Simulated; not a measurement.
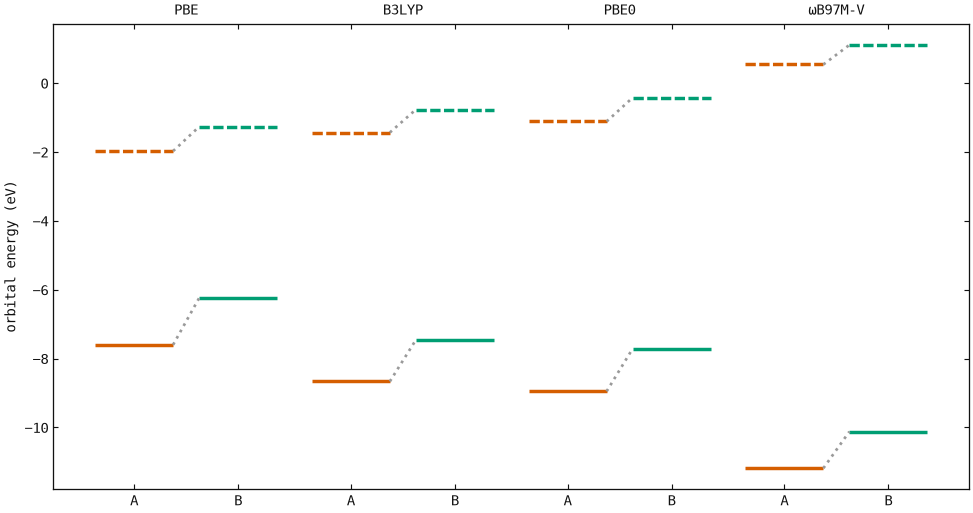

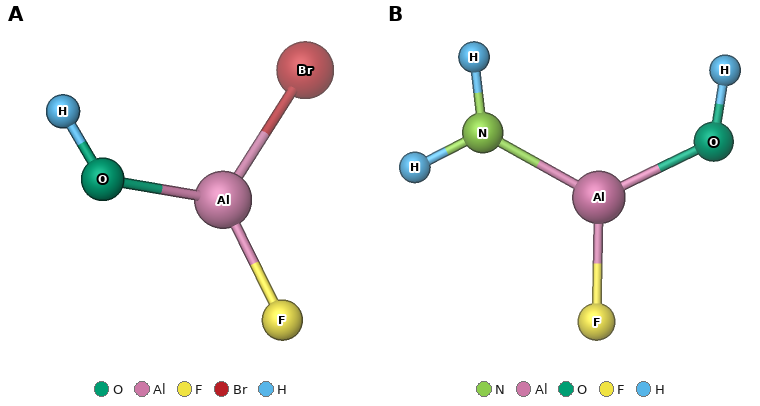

One change: A, AlHOBrF (SMILES [OH][Al]([F])[Br]), becomes B, AlNH₃OF (SMILES [NH2][Al]([OH])[F]). Br on Al is replaced by NH₂. HOMO (solid) and LUMO (dashed) computed in def2-TZVPP at PBE0-D4/def2-TZVP geometries, both minima by their frequencies, gas phase. Empty levels above zero depend strongly on the basis.

What does the change do to HOMO and LUMO?

Answer. PBE: the HOMO rises by 1.36 eV, the LUMO rises by 0.71 eV, and the separation goes from 5.63 to 4.98 eV. B3LYP: the HOMO rises by 1.21 eV, the LUMO rises by 0.67 eV, and the separation goes from 7.23 to 6.69 eV. PBE0: the HOMO rises by 1.24 eV, the LUMO rises by 0.69 eV, and the separation goes from 7.84 to 7.29 eV. ωB97M-V: the HOMO rises by 1.06 eV, the LUMO rises by 0.57 eV, and the separation goes from 11.73 to 11.23 eV.

Do the functionals agree on the effect?

Answer. They agree on the direction for both levels; the HOMO shift lies between 1.06 and 1.36 eV and the LUMO shift between 0.57 and 0.71 eV, while the separations themselves differ by up to 6.3 eV between functionals.
